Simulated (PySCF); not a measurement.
```xyz
13

B     0.0976    0.1480   -0.0092
C     1.6637    0.1814   -0.0494
H     2.1091    1.1800   -0.1786
H     2.0713   -0.5037   -0.8121
H     2.0259   -0.2325    0.9117
C    -0.7236    1.4834    0.0224
H    -0.5242    2.0143   -0.9284
H    -0.3266    2.1537    0.8063
H    -1.8125    1.3959    0.1436
Si   -0.9057   -1.6227    0.0209
H    -1.7236   -1.7242    1.2767
H    -0.0448   -2.8476   -0.0574
H    -1.8760   -1.6781   -1.1243
```

Geometry: PBE0-D3(BJ)/def2-SVP.

These are results of PBE0/pcSseg-1, SCF density, gas phase, non-relativistic (PySCF 2.14.0), not measurements.

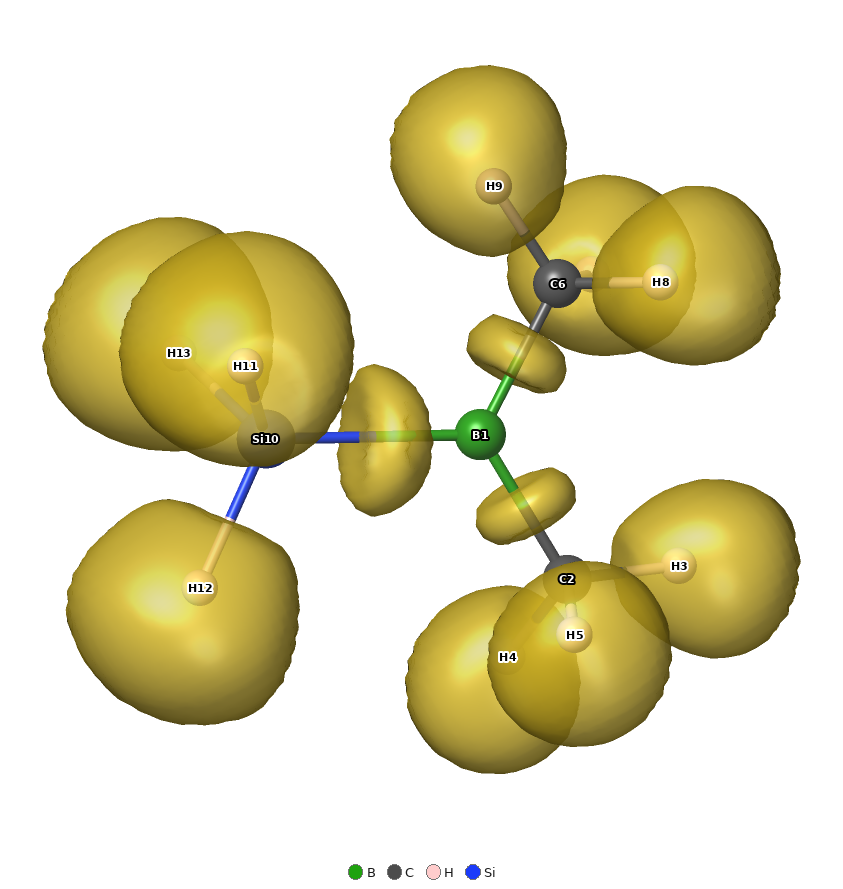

C₂H₉BSi (SMILES CB(C)[SiH3]). Isosurface of the ELF at 0.85 (yellow), seen at an oblique angle. Core shells and regions of very low density are left out.

**What do the ELF domains correspond to?**

At this value the surface marks out two regions between bonded B–C atoms (shared pairs), one region between bonded B–Si atoms (shared pairs) and nine regions around hydrogen nuclei. Profiles from the grid: C–B (1.57 Å): the ELF peaks at about 0.95 between the atoms, as expected for a covalent bond. Si–B (2.04 Å): the ELF peaks at about 1 between the atoms (a covalent bond).

The PBE0/pcSseg-1 NMR shielding run behind this (13 atoms in its input) took 20 s of wall time on one thread of Arm Neoverse N1, with a peak memory of 0.6 GiB. The host was shared, so the time is rough.
